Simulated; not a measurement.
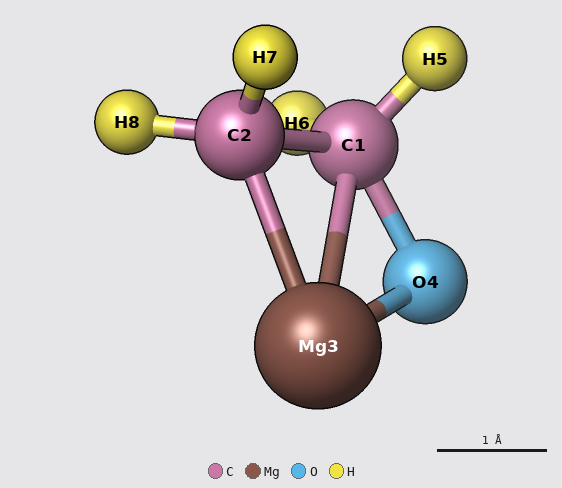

Numbered structure. The geometry was computed by an optimisation with PBE0-D4/def2-TZVP. No frequency run is at hand to confirm it as a minimum.

Estimate the angles C1–C2–Mg3, C1–C2–H7, C1–Mg3–C2, C1–Mg3–O4, C1–O4–Mg3, C2–C1–Mg3, C2–C1–O4, C2–C1–H5, C2–Mg3–O4, Mg3–C2–H7, H5–C1–H6, H7–C2–H8.

```tsv
angle	degrees
C1–C2–Mg3	77.8
C1–C2–H7	115.1
C1–Mg3–C2	41.0
C1–Mg3–O4	37.9
C1–O4–Mg3	89.4
C2–C1–Mg3	61.2
C2–C1–O4	113.9
C2–C1–H5	108.2
C2–Mg3–O4	78.9
Mg3–C2–H7	117.5
H5–C1–H6	108.1
H7–C2–H8	110.5
```

Cost: the PBE0-D4/def2-TZVP relaxation behind this (8 atoms in its input) took 23 s of wall time on 2 threads of Arm Neoverse V1. The host was shared with other jobs. The program was a development build.
